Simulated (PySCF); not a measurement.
C5H13GeN (GeH2Me(pyrrolidide))

Input file:

```
{"job": {"kind": "uv", "xc": "B3LYP", "basis": "def2-SVPD", "ip": false, "nstates": 15}, "charge": 0, "multiplicity": 1}
Ge     1.185366     1.338926     0.848110
H      1.210214     1.231430     2.386602
H      2.615095     1.310028     0.269146
C      0.282794     2.990290     0.308235
H     -0.740098     3.021951     0.711354
H      0.228201     3.056114    -0.788414
H      0.832278     3.866996     0.683086
N      0.357807    -0.182087     0.241458
C      0.402117    -0.601375    -1.140146
C     -0.148720    -2.031642    -1.090375
C     -1.090207    -2.036067     0.132172
C     -0.900590    -0.650291     0.778281
H      1.427949    -0.549639    -1.540435
H     -0.238204     0.024531    -1.802878
H      0.676858    -2.742678    -0.941117
H     -0.659452    -2.310965    -2.023839
H     -2.140611    -2.202298    -0.149310
H     -0.813083    -2.835145     0.834673
H     -1.755831     0.006917     0.503155
H     -0.869455    -0.690834     1.879584
```

Command:

```sh
OMP_NUM_THREADS=2 python probes_run.py task.json out
```

Geometry: PBE0-D3(BJ)/def2-SVP.

Computed with PySCF 2.14.0, B3LYP/def2-SVPD, SCF density, gas phase.

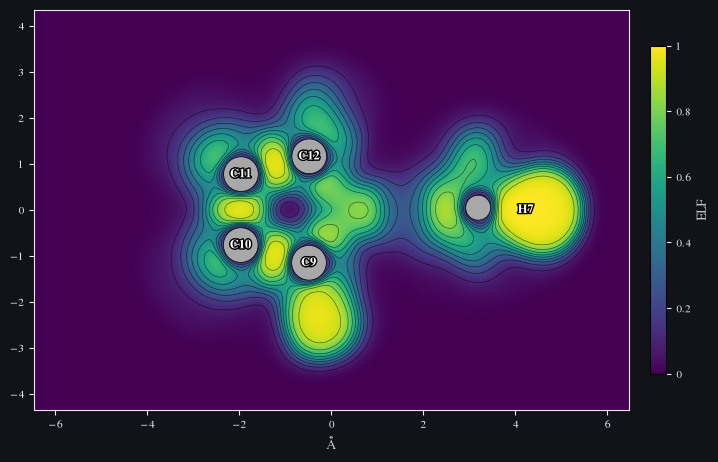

Figure 1. ELF on the plane of atoms C9, C10 and C11. Grey discs cover the atomic cores.

Question: Describe what can be read from this map.

Answer:
- Atoms in the plane: H and C.
- C–C (1.53 Å): the ELF peaks at about 0.95 between the atoms, as expected for a covalent bond.

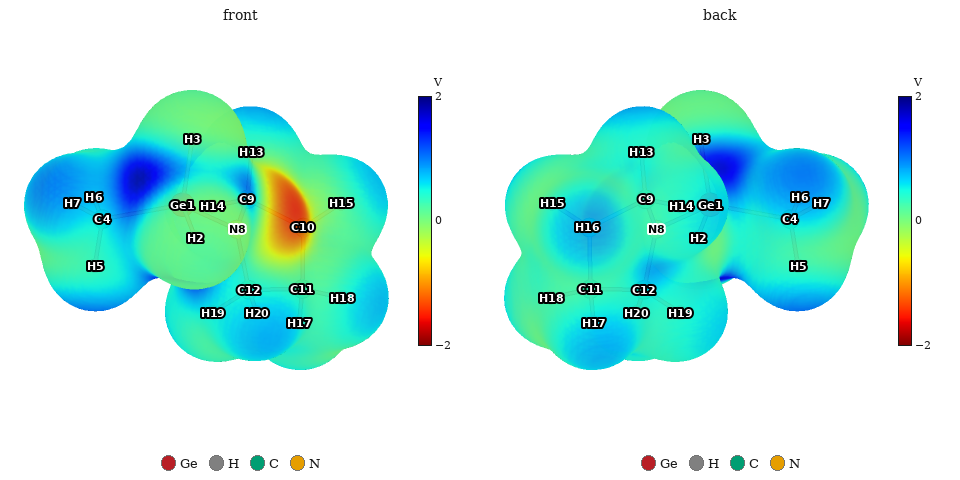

Figure 2. The electrostatic potential painted on the density surface at 0.004 e/bohr³, seen from the front and from behind; red is negative and blue positive.

Question: Which sites attract a positive test charge, and which a negative one?

Answer: A positive charge is drawn to the negative regions and a negative charge to the positive ones. The most negative region (about −1.3 V) lies over N8, the most positive (about +1.7 V) over Ge1. N8 is a likely acceptor of a hydrogen bond.

Question: What dipole moment does the calculation give?

Answer: Its dipole moment is 0.76 D.

Run time: the TDDFT B3LYP/def2-SVPD run behind this (20 atoms in its input) took 50 s (wall time) on 2 threads of Intel Xeon Platinum 8488C, with a peak memory of 1.6 GiB. The host was shared, so the time is rough.
